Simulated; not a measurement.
## Be2Cl3: single-point calculation

The run: single-point calculation of Be2Cl3 (P-3m1, 5 atoms in the cell). Method and program: DFT, PBE, plane waves, PAW, no spin polarisation.

The structure was built on a prototype by a generator; it need not be a known phase. Figures and captions count atoms from 1; the log counts them from 0 in places.

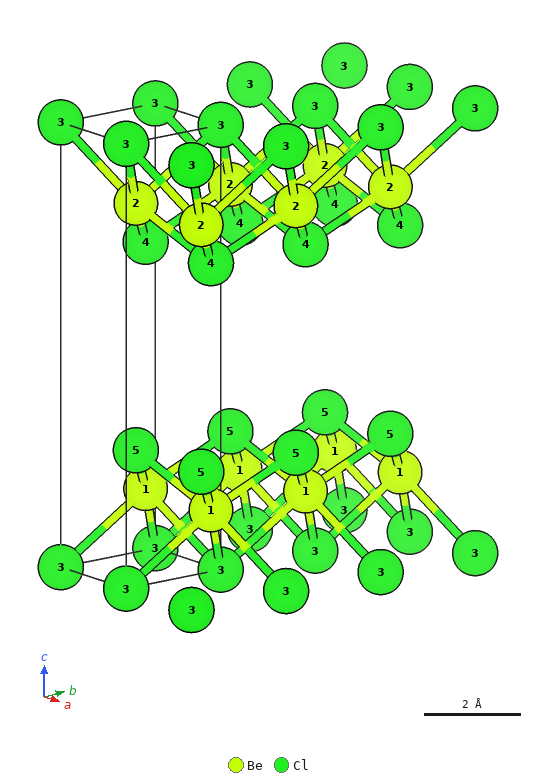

The structure as given in the input (ball-and-stick view of the cell of the calculation, repeated 2 × 3 × 1, seen slightly off an axis; atoms are numbered from 1 in the order of the input).

## Summary

```csv
quantity,value
outcome,converged
space group (tolerance 0.01 Å),P-3m1 (164)
electrons treated,25
free energy,−3426.5865 eV
Fermi energy,7.730 eV
gap on the k-point mesh,none (metallic)
pressure,0.00 GPa
largest force (length of the vector),under 0.001 eV/Å
hardware,"1 thread of Arm Neoverse V2, 24 GiB of memory available, shared host"
wall time,8.7 s
peak memory,0.34 GiB
```

## Remarks

Settings chosen away from the usual ones: scf.eigensolver.kind set to davidson. The cell holds an odd number of electrons but the run has no spin polarisation, so it comes out as a metal.

## Input file
```yaml
crystal:
  lattice:
    - [3.3504413763, 0.0, 0.0]
    - [-1.6752206882, 2.9015673458, 0.0]
    - [0.0, 0.0, 9.3667990288]
  atoms:
    - { symbol: Be, position: [0.3333333333, 0.6666666667, 0.1641080083] }
    - { symbol: Be, position: [0.6666666667, 0.3333333333, 0.8358919917] }
    - { symbol: Cl, position: [0.0, 0.0, 0.0] }
    - { symbol: Cl, position: [0.3333333333, 0.6666666667, 0.7192916392] }
    - { symbol: Cl, position: [0.6666666667, 0.3333333333, 0.2807083608] }
basis:
  ecutwfc: 420
kpoints:
  mp_grid: { grid: [12, 12, 4] }
hamiltonian:
  xc: pbe
scf:
  occupations: { method: gaussian, width: 0.1 }
  eigensolver: { kind: davidson }
output:
  forces: true
  eigenvalues: true
  stress: true
```

Command:
```bash
dft run input.yaml --threads 1 --pin off --max-ram 2560MiB --backend cpu --events-out ev --progress --plain --runs-dir out
```

## Output
```
Engine: dft, aarch64-unknown-linux-gnu
Pseudopotentials: kind: paw
Pseudopotential: Be, paw, valence charge 2, recommended cutoff 420 eV (normal), Be.paw
Pseudopotential: Cl, paw, valence charge 7, recommended cutoff 420 eV (normal), Cl.paw
Functional definition: PBE
  parameter kappa = 0.804
  parameter beta = 0.06672455060314922
  exchange = pbe_x(kappa = kappa, mu = beta*pi^2/3)
  correlation = pbe_c(beta = beta)
Crystal: 5 atoms, lattice volume = 91.060 Å³
Basis set: ecut = 420 eV, 1807 PW (Γ), exchange–correlation on 48×48×128 points (8 copies of the dense FFT grid, shifted against one another)
Bands: 18, of which v1, the nominal top of the filled ones, is band 13 counted from 1 (12 counted from 0)
Symmetry: 12 space group operations
Space group: P-3m1 (ITA 164), of the structure as read, at distance tolerance 4.5e-5 Å
k-points: 69 of 576
Non-local potential: Be, projectors of the file, l = 0: 2, l = 1: 2, l = 2: 1
Non-local potential: Cl, projectors of the file, l = 0: 2, l = 1: 2, l = 2: 2
PAW form: soft (Blöchl's): semilocal exchange-correlation on the pseudo side does not see the compensation charge
PAW one-centre angular grid: Be, 110 points (default); XC on 64 Gauss nodes
PAW one-centre angular grid: Cl, 110 points (default); XC on 64 Gauss nodes
Initial density: superposition of atomic densities (neutral atoms: chi_scale 0, normalization atom), corrected by the library's trained network
Initial wavefunctions: pseudopotential atomic-orbital guess
Functional: x = pbe(κ = 0.804, μ = 0.2195149727645171), c = pbe(β = 0.06672455060314922)
SCF iter   1: F=—  HF=-3426.690351 eV  |F-HF|=—  |Δ(HF+E_count)|=         —  Δρ=8.73e-3  dr2=4.04e-1  ethr=1.77e-3  ⟨swp⟩=12.1  Hψ=6897  notcnv=0
preconditioner: auto → LDOS  [metal: Δε(μ)=0.034 eV  Ē_g=12.312 eV  σ=0.100 eV  W_gap=0.19  n_scr=12 (ndim 8)  ℏωp=19.5 eV  f_vac=0.120  D(μ)=1.24/eV (n_scr^D=4)  β→1.0]
iter 2 solved again at ethr=1.21e-4 eV; its pass at ethr=1.62e-3 eV (dr2=3.02e-2 eV) is discarded
SCF iter   2: F=—  HF=-3426.592037 eV  |F-HF|=—  |Δ(HF+E_count)|=   9.83e-2  Δρ=3.72e-3  dr2=3.05e-2  ethr=1.21e-4  ⟨swp⟩=2.2  Hψ=5816  notcnv=0  defer=5
SCF iter   3: F=—  HF=-3426.588708 eV  |F-HF|=—  |Δ(HF+E_count)|=   3.33e-3  Δρ=2.12e-3  dr2=9.44e-3  ethr=1.21e-4  ⟨swp⟩=3.8  Hψ=3342  notcnv=0  defer=14
SCF iter   4: F=—  HF=-3426.586498 eV  |F-HF|=—  |Δ(HF+E_count)|=   2.21e-3  Δρ=4.95e-4  dr2=4.63e-4  ethr=3.77e-5  ⟨swp⟩=3.1  Hψ=2491  notcnv=0  defer=1
SCF iter   5: F=—  HF=-3426.586459 eV  |F-HF|=—  |Δ(HF+E_count)|=   3.94e-5  Δρ=1.49e-4  dr2=3.79e-5  ethr=1.85e-6  ⟨swp⟩=3.1  Hψ=2493  notcnv=0  defer=1
SCF iter   6: F=—  HF=-3426.586458 eV  |F-HF|=—  |Δ(HF+E_count)|=   9.81e-7  Δρ=4.30e-5  dr2=1.61e-6  ethr=1.51e-7  ⟨swp⟩=3.2  Hψ=2752  notcnv=0  defer=1
SCF iter   7: F=-3426.586458 eV  HF=-3426.586458 eV  |F-HF|=1.53e-8  |Δ(HF+E_count)|=   2.13e-7  Δρ=8.02e-6  dr2=4.72e-8  ethr=6.44e-9  ⟨swp⟩=3.1  Hψ=2784  notcnv=0  defer=1
SCF 1 converged in 7 iterations: F = -3426.586458 eV  dr2 = 4.72e-8
  Residual-converged pass: ⟨swp⟩=3.8  Hψ=3045  notcnv=0  max |occ|·‖R‖ = 6.6e-6 eV (tolerance 6.7e-6 eV)  dr2=4.63e-8  dr2_onsite=1.12e-9  max |Δocc| = 3.1e-8
  greatest PAW one-centre occupation: 0.907 electrons in one spin orbital (limit 2), on the Cl atom at site 4 (counted from 0), in its partial waves of l = 0
```

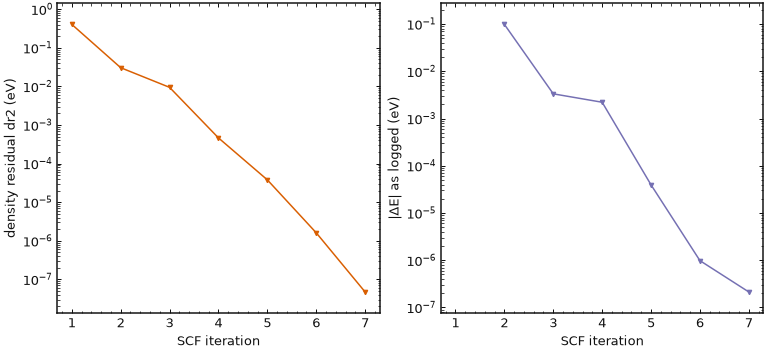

Convergence of the self-consistent field: density residual dr2 and size of the energy change against the SCF iteration. The residual falls at every step.

```
SCF converged after 7 iterations
Free energy (F): -3426.586458 eV
Harris-Foulkes:  -3426.586458 eV  (|F-HF|=1.53e-8)
Internal energy: -3426.579769 eV  (E = F + TS)
E sigma→0 (E₀):  -3426.583114 eV
Entropy (-TS):   -0.006688 eV (-1.338 meV/atom)
Fermi energy:    7.729509 eV
--- Per-component energies (eV) ---
  E_band       = -63.605874
  E_kinetic    = 519.697023
  E_local      = -990.409992  (includes V_loc(G=0)·N_el)
  E_nonlocal   = 94.902539
  E_hartree    = 355.281110
  E_xc         = -358.793588
  E_vxc        = -405.268488  (∫ρ·V_xc dr)
  E_paw        = -2096.495986  (= ΣΔE_a)
  E_vpaw       = 6.911780  (= ΣTr[D̂ρ^β])
  E_aug_tail   = 0.000270  (compensation charges beyond the density's cutoff)
  E_ewald      = -950.761145
  E_smearing   = -0.006688  (= −TS)
  E_closure    = 0.000000  (closes the sum)
  Σ components = -3426.586458   (vs F -3426.586458, Δ=0.00e0)
--- Forces (eV/Å), atoms counted from 1 ---
  atom   1  Be    -0.00000000     0.00000000    -0.00026227
  atom   2  Be     0.00000000    -0.00000000     0.00026227
  atom   3  Cl    -0.00000000    -0.00000000     0.00000000
  atom   4  Cl    -0.00000000    -0.00000000     0.00001090
  atom   5  Cl     0.00000000     0.00000000    -0.00001090
  max |Σ_I F_I| component: 4.63e-18 eV/Å
--- Stress (GPa, compression-positive) ---
       -0.000766       0.000000       0.000000
        0.000000      -0.000766       0.000000
        0.000000       0.000000       0.007933
  P = ⅓ Tr σ = 0.0021 GPa (0.021 kbar)
--- Band table (eV; the first three rows and the last of 69) ---
  k-point 0: bands = ["-12.6993", "-12.3130", "-11.4846", "-2.1577", "-0.4468", "1.4288", "1.4288", "1.4324", "1.4324", "1.6999", "2.0722", "2.0722", "7.5073", "8.1895", "8.6761", "9.5136", "9.5136", "10.6806"]
  k-point 1: bands = ["-12.6938", "-12.3229", "-11.4794", "-2.2064", "-0.3051", "1.4274", "1.4274", "1.4339", "1.4339", "1.5653", "2.0720", "2.0720", "7.7004", "8.1998", "8.6139", "9.5097", "9.5097", "10.6749"]
  k-point 2: bands = ["-12.6882", "-12.3329", "-11.4743", "-2.2509", "-0.1502", "1.4146", "1.4265", "1.4265", "1.4349", "1.4349", "2.0719", "2.0719", "7.9308", "8.2874", "8.4436", "9.5058", "9.5058", "10.3926"]
  k-point 68: bands = ["-11.3549", "-11.3549", "-10.9439", "-1.9395", "-1.9347", "-1.9347", "-1.0749", "-0.9024", "-0.9024", "0.9017", "0.9017", "1.1919", "8.3719", "8.3719", "9.7891", "11.0498", "11.5179", "11.5179"]
```

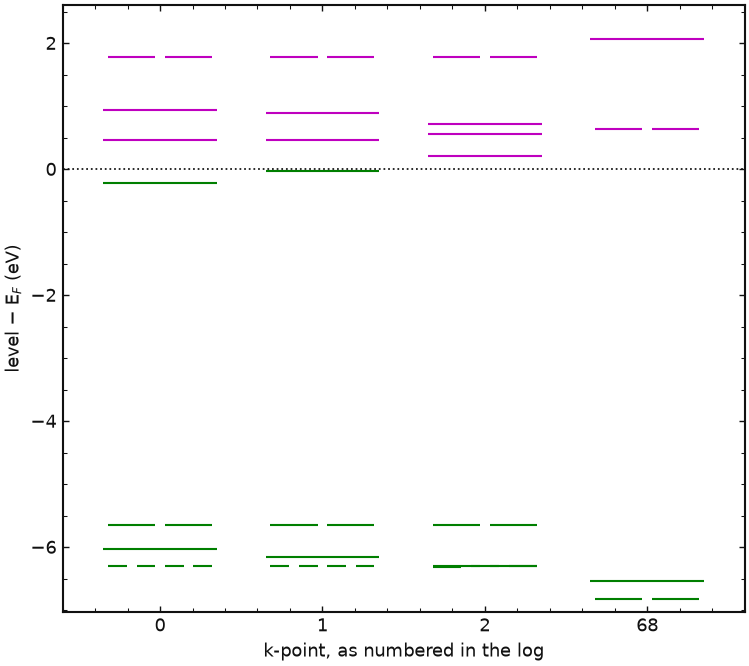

Kohn–Sham levels near the Fermi level (dotted) at the few k-points that the log prints; levels within 0.02 eV of each other stand side by side. The system is metallic on the full mesh.
